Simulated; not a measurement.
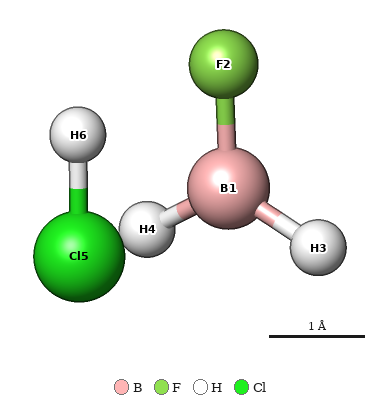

Figure 1. The structure as given in the input (ball-and-stick view, seen at a tilt; atoms are numbered from 1 in the order of the input). Bond lengths as drawn: B–F 1.34 Å, B–H 1.20 Å and Cl–H 1.31 Å.

Nudged elastic band of BH3ClF

BH3ClF, computed with RKS PBE/def2-mTZVP.

It belongs to a series of runs on one base structure; here: band between the two ends. Figures and captions count atoms from 1; the log counts them from 0 in places.

Input file
```yaml
crystal:
  periodic: [false, false, false]
  atoms:
    - { symbol: B, position_ang: [-0.00846, 0.319295, -0.061515] }
    - { symbol: F, position_ang: [-0.018058, 0.757998, 1.205671] }
    - { symbol: H, position_ang: [1.057822, 0.213482, -0.604313] }
    - { symbol: H, position_ang: [-1.069539, 0.145276, -0.596901] }
    - { symbol: Cl, position_ang: [0.088077, -2.51132, 0.825013] }
    - { symbol: H, position_ang: [0.087458, -2.039429, 2.043644] }
basis:
  gaussian: { orbitals: def2-mTZVP }
hamiltonian:
  xc: pbe
neb:
  order_check: false
  images: 7
  f_tol: 0.03
  max_iterations: 60
  final_atoms:
    - { symbol: B, position_ang: [0.01522147, -0.43591159, -0.29353472] }
    - { symbol: F, position_ang: [0.00851274, 0.12016427, 1.88318936] }
    - { symbol: H, position_ang: [1.05388667, 0.11544603, -0.49053958] }
    - { symbol: H, position_ang: [-1.05749087, 0.0497009, -0.48093546] }
    - { symbol: Cl, position_ang: [0.07168032, -2.20151748, -0.02484058] }
    - { symbol: H, position_ang: [0.04548967, -0.76258013, 2.21825998] }
  initial_path:
    images:
      - { positions_ang: [[-0.00846, 0.319295, -0.061515], [-0.018058, 0.757998, 1.205671], [1.057822, 0.213482, -0.604313], [-1.069539, 0.145276, -0.596901], [0.088077, -2.51132, 0.825013], [0.087458, -2.039429, 2.043644]] }
      - { positions_ang: [[-0.00681537, 0.24108034, -0.04430454], [-0.01348971, 0.56427566, 1.3235439], [1.05033337, 0.16444471, -0.60045285], [-1.06043537, 0.11199767, -0.59426497], [0.08965147, -2.39610123, 0.7836693], [0.07805561, -1.80039515, 1.94340816]] }
      - { positions_ang: [[-0.00517074, 0.16286569, -0.02709408], [-0.00892143, 0.37055333, 1.44141679], [1.04284475, 0.11540742, -0.5965927], [-1.05133174, 0.07871933, -0.59162893], [0.09122595, -2.28088247, 0.7423256], [0.06865321, -1.5613613, 1.84317232]] }
      - { positions_ang: [[-0.00352612, 0.08465103, -0.00988362], [-0.00435314, 0.17683099, 1.55928969], [1.03535612, 0.06637012, -0.59273256], [-1.04222811, 0.045441, -0.5889929], [0.09280042, -2.1656637, 0.70098191], [0.05925082, -1.32232745, 1.74293648]] }
      - { positions_ang: [[-0.00188149, 0.00643638, 0.00732684], [0.00021515, -0.01689134, 1.67716259], [1.0278675, 0.01733283, -0.58887241], [-1.03312448, 0.01216266, -0.58635687], [0.0943749, -2.05044493, 0.65963821], [0.04984843, -1.0832936, 1.64270064]] }
      - { positions_ang: [[0.00239425, -0.10415062, -0.06788855], [0.00228955, 0.01737256, 1.72866928], [1.03437229, 0.04186113, -0.5642892], [-1.03921608, 0.02154722, -0.56000152], [0.08870125, -2.08821307, 0.48851851], [0.04875874, -1.00311523, 1.78659047]] }
      - { positions_ang: [[0.00666999, -0.21473761, -0.14310394], [0.00436394, 0.05163646, 1.78017597], [1.04087709, 0.06638943, -0.53970599], [-1.04530768, 0.03093178, -0.53364616], [0.08302761, -2.12598121, 0.31739881], [0.04766905, -0.92293686, 1.93048031]] }
      - { positions_ang: [[0.01094573, -0.3253246, -0.21831933], [0.00643834, 0.08590037, 1.83168266], [1.04738188, 0.09091773, -0.51512278], [-1.05139927, 0.04031634, -0.50729081], [0.07735396, -2.16374934, 0.14627912], [0.04657936, -0.8427585, 2.07437014]] }
      - { positions_ang: [[0.01522147, -0.43591159, -0.29353472], [0.00851274, 0.12016427, 1.88318936], [1.05388667, 0.11544603, -0.49053958], [-1.05749087, 0.0497009, -0.48093546], [0.07168032, -2.20151748, -0.02484058], [0.04548967, -0.76258013, 2.21825998]] }
```

Hardware: 1 thread of Intel Xeon @ 2.50GHz (Skylake/Cascade Lake), 64 GiB of memory available, shared host.

Launch command:
```bash
dft run input.yaml --threads 1 --pin off --max-ram 2048MiB --backend cpu --events-out ev --progress --plain --runs-dir out
```

Output
```
Engine: dft, x86_64-unknown-linux-gnu
Functional definition: PBE
  parameter kappa = 0.804
  parameter beta = 0.06672455060314922
  exchange = pbe_x(kappa = kappa, mu = beta*pi^2/3)
  correlation = pbe_c(beta = beta)
678 factors; their error is unknown
mean field evaluation 1: about -15956.2702 eV, gradient 3.0e1 eV
mean field evaluation 2: about -15954.7989 eV, gradient 4.7e1 eV
mean field evaluation 4: about -15958.0299 eV, gradient 1.5e0 eV
mean field evaluation 8: about -15958.0348 eV, gradient 1.4e-2 eV
mean field evaluation 16: about -15958.0104 eV, gradient 5.1e-5 eV
mean field -15958.01043095 eV, -586.4460666093 hartree, gradient 5.1e-5 eV, S^2 0.000000; 0 other end points of the search recorded, 0 dependent functions left out
the calculation of the forces begins
reference -15958.01046880 eV, -586.4460680003 hartree; 17, 17 occupied and 52, 52 virtual orbitals, 678 factors
678 factors; their error is unknown
mean field evaluation 32: about -15957.5680 eV, gradient 3.9e-5 eV
mean field -15957.56801624 eV, -586.4298081687 hartree, gradient 3.9e-5 eV, S^2 0.000000; 0 other end points of the search recorded, 0 dependent functions left out
[... from here on the field's lines of each further geometry are left out, up to the last ...]
NEB iter   1: max|band force component| = 5.671e0 eV/Å  barrier→ = 1.9635 eV  barrier← = 1.5211 eV  Δτ_max = 0.1967 Å  (227 SCF iters)
NEB iter   2: max|band force component| = 2.782e0 eV/Å  barrier→ = 0.9848 eV  barrier← = 0.5424 eV  Δτ_max = 0.1411 Å  (223 SCF iters)
NEB iter   3: max|band force component| = 1.402e0 eV/Å  barrier→ = 0.8315 eV  barrier← = 0.3891 eV  Δτ_max = 0.0702 Å  (207 SCF iters)
NEB iter   4: max|band force component| = 8.777e-1 eV/Å  barrier→ = 0.7984 eV  barrier← = 0.3559 eV  Δτ_max = 0.0700 Å  (197 SCF iters)
NEB iter   5: max|band force component| = 5.640e-1 eV/Å  barrier→ = 0.7539 eV  barrier← = 0.3115 eV  CI = image 5  Δτ_max = 0.0700 Å  (199 SCF iters)
NEB iter   6: max|band force component| = 3.518e-1 eV/Å  barrier→ = 0.7567 eV  barrier← = 0.3143 eV  CI = image 5  Δτ_max = 0.0442 Å  (202 SCF iters)
NEB iter   7: max|band force component| = 1.329e-1 eV/Å  barrier→ = 0.7518 eV  barrier← = 0.3094 eV  CI = image 5  Δτ_max = 0.0128 Å  (198 SCF iters)
NEB iter   8: max|band force component| = 1.055e-1 eV/Å  barrier→ = 0.7510 eV  barrier← = 0.3086 eV  CI = image 5  Δτ_max = 0.0058 Å  (200 SCF iters)
NEB iter   9: max|band force component| = 4.653e-2 eV/Å  barrier→ = 0.7504 eV  barrier← = 0.3080 eV  CI = image 5  Δτ_max = 0.0041 Å  (163 SCF iters)
the calculation of the forces begins
reference -15957.54313867 eV, -586.4288939349 hartree; 17, 17 occupied and 52, 52 virtual orbitals, 678 factors
678 factors; their error is unknown
mean field -15957.26016563 eV, -586.4184948675 hartree, gradient 1.0e-5 eV, S^2 0.000000; 1 other end points of the search recorded, 0 dependent functions left out
the calculation of the forces begins
reference -15957.26020014 eV, -586.4184961356 hartree; 17, 17 occupied and 52, 52 virtual orbitals, 678 factors
NEB iter  10: max|band force component| = 1.529e-2 eV/Å  barrier→ = 0.7503 eV  barrier← = 0.3079 eV  CI = image 5  Δτ_max = 0.0000 Å  (333 SCF iters)
```

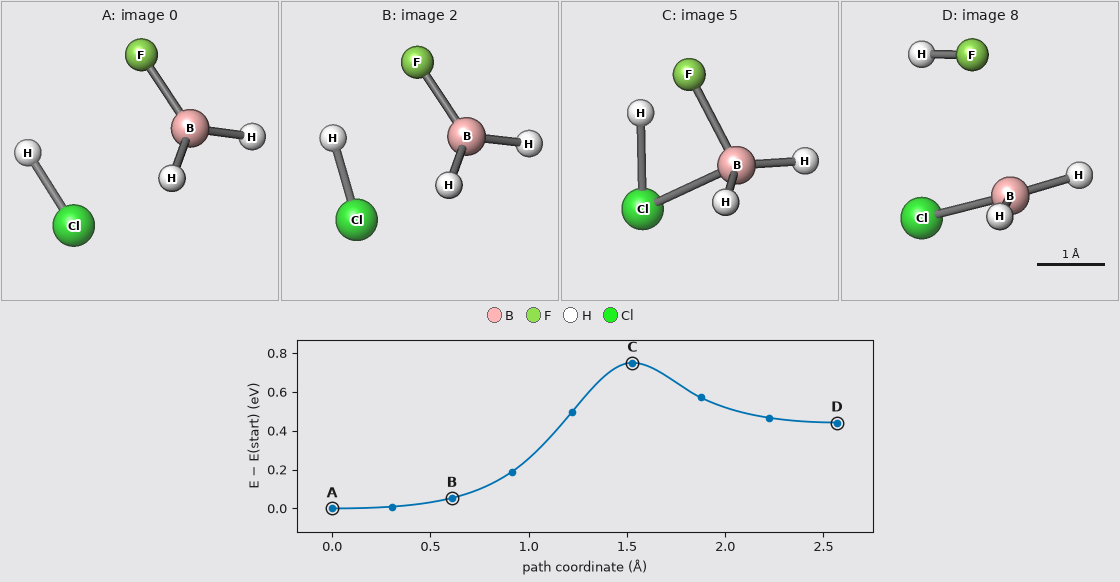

Figure 2. Images of the last band (counted from 0; ball-and-stick, seen at a tilt) above the energy along the path; the line is a cubic interpolation that uses the forces. The highest image is number 5, 0.750 eV above the start and 0.308 eV above the end (the climbing image); the end lies 0.442 eV above the start. The path is 2.57 Å long. The band converged in 10 iterations.

```
Total energy: -15957.26020014 eV, -586.4184961356 hartree
Atom 0 at     0.010119    -0.184057     0.027216 Å, force     0.000832    -0.009534     0.008888 eV/Å
Atom 1 at     0.011578     0.146619     1.542386 Å, force     0.003173    -0.000784    -0.000689 eV/Å
Atom 2 at     1.055575     0.104833    -0.467501 Å, force     0.000751     0.005753    -0.004461 eV/Å
Atom 3 at    -1.056486     0.046523    -0.452418 Å, force    -0.003570     0.005920    -0.006487 eV/Å
Atom 4 at     0.068770    -2.165388     0.533891 Å, force     0.001668    -0.000043     0.003234 eV/Å
Atom 5 at     0.047744    -1.063229     1.628025 Å, force    -0.002854    -0.001311    -0.000484 eV/Å
Dipole moment:     0.003453    -0.077338     0.124097 e Å
this run last wrote the band of iteration 10 to [file]
```

The last band as extended XYZ (Å, eV, eV/Å)
```
6
Properties=species:S:1:pos:R:3:forces:R:3 image=0 energy=-15958.01043
B    -0.0085    0.3193   -0.0615    0.0001  -0.0092   0.0042
F    -0.0181    0.7580    1.2057   -0.0001   0.0051  -0.0014
H     1.0578    0.2135   -0.6043   -0.0044   0.0031  -0.0008
H    -1.0695    0.1453   -0.5969    0.0045   0.0030  -0.0006
Cl    0.0881   -2.5113    0.8250    0.0001   0.0037   0.0167
H     0.0875   -2.0394    2.0436   -0.0002  -0.0055  -0.0180
6
Properties=species:S:1:pos:R:3:forces:R:3 image=1 energy=-15958.00123
B    -0.0057    0.2564   -0.0260   -0.0024   0.0230  -0.0098
F    -0.0123    0.6414    1.2628    0.0000   0.0208  -0.0120
H     1.0591    0.1819   -0.5747    0.0000   0.0101  -0.0088
H    -1.0686    0.1122   -0.5645    0.0002   0.0097  -0.0091
Cl    0.0896   -2.4899    0.7973    0.0005  -0.0155   0.0078
H     0.0753   -1.8165    1.9168    0.0017  -0.0480   0.0318
6
Properties=species:S:1:pos:R:3:forces:R:3 image=2 energy=-15957.95636
B    -0.0034    0.1821    0.0151    0.0066   0.0983  -0.0164
F    -0.0087    0.5420    1.3193   -0.0085   0.0882  -0.0436
H     1.0616    0.1348   -0.5330    0.0038   0.0285  -0.0331
H    -1.0669    0.0653   -0.5248   -0.0108   0.0297  -0.0287
Cl    0.0854   -2.4243    0.7539    0.0034  -0.0902   0.0325
H     0.0693   -1.6147    1.7811    0.0055  -0.1545   0.0893
6
Properties=species:S:1:pos:R:3:forces:R:3 image=3 energy=-15957.82061
B     0.0012    0.0837    0.0515   -0.0129   0.3161  -0.0090
F    -0.0041    0.4222    1.3820   -0.0119   0.2983  -0.1523
H     1.0628    0.0978   -0.5011    0.0106   0.0330  -0.0382
H    -1.0635    0.0300   -0.4931   -0.0090   0.0326  -0.0338
Cl    0.0813   -2.3169    0.6982    0.0086  -0.2422   0.1159
H     0.0596   -1.4314    1.6742    0.0146  -0.4379   0.1173
6
Properties=species:S:1:pos:R:3:forces:R:3 image=4 energy=-15957.51207
B     0.0078   -0.0536    0.0583   -0.0110   0.5647   0.1629
F     0.0040    0.2919    1.4483   -0.0165   0.5105  -0.3266
H     1.0629    0.0794   -0.4860    0.0139  -0.0161  -0.0423
H    -1.0568    0.0219   -0.4782   -0.0163  -0.0171  -0.0415
Cl    0.0697   -2.2110    0.6469    0.0076  -0.1813   0.3195
H     0.0497   -1.2433    1.6222    0.0223  -0.8607  -0.0720
6
Properties=species:S:1:pos:R:3:forces:R:3 image=5 energy=-15957.26017
B     0.0101   -0.1841    0.0272    0.0008  -0.0095   0.0089
F     0.0116    0.1466    1.5424    0.0032  -0.0008  -0.0007
H     1.0556    0.1048   -0.4675    0.0008   0.0058  -0.0045
H    -1.0565    0.0465   -0.4524   -0.0036   0.0059  -0.0065
Cl    0.0688   -2.1654    0.5339    0.0017   0.0000   0.0032
H     0.0477   -1.0632    1.6280   -0.0029  -0.0013  -0.0005
6
Properties=species:S:1:pos:R:3:forces:R:3 image=6 energy=-15957.43877
B     0.0137   -0.3123   -0.0627    0.0038  -0.2049  -0.1372
F     0.0095    0.0833    1.6425    0.0037  -0.0684   0.1269
H     1.0532    0.1246   -0.4483   -0.0051   0.0041   0.0072
H    -1.0543    0.0601   -0.4387    0.0079   0.0010   0.0090
Cl    0.0731   -2.1631    0.3413   -0.0024   0.0101  -0.2390
H     0.0421   -0.9073    1.7775   -0.0079   0.2580   0.2332
6
Properties=species:S:1:pos:R:3:forces:R:3 image=7 energy=-15957.54310
B     0.0155   -0.3893   -0.1780    0.0006  -0.0376  -0.0537
F     0.0106    0.0979    1.7535    0.0000   0.0136   0.0463
H     1.0539    0.1246   -0.4575   -0.0004  -0.0048  -0.0061
H    -1.0558    0.0590   -0.4458    0.0005  -0.0048  -0.0068
Cl    0.0729   -2.1796    0.1477   -0.0002  -0.0075  -0.0798
H     0.0402   -0.8273    1.9917   -0.0007   0.0410   0.1001
6
Properties=species:S:1:pos:R:3:forces:R:3 image=8 energy=-15957.56802
B     0.0152   -0.4359   -0.2935   -0.0014   0.0196  -0.0154
F     0.0085    0.1202    1.8832    0.0008  -0.0008  -0.0114
H     1.0539    0.1154   -0.4905   -0.0007  -0.0041   0.0053
H    -1.0575    0.0497   -0.4809    0.0015  -0.0047   0.0056
Cl    0.0717   -2.2015   -0.0248    0.0004  -0.0070   0.0024
H     0.0455   -0.7626    2.2183   -0.0007  -0.0029   0.0135
```

Summary

| quantity | value |
| --- | --- |
| outcome | converged |
| highest image above the start | 0.750 eV |
| highest image above the end | 0.308 eV |
| wall time | 1.7 min |
| peak memory | 0.13 GiB |

Remarks

Whether the highest image is a saddle point, and of what order, was not checked.
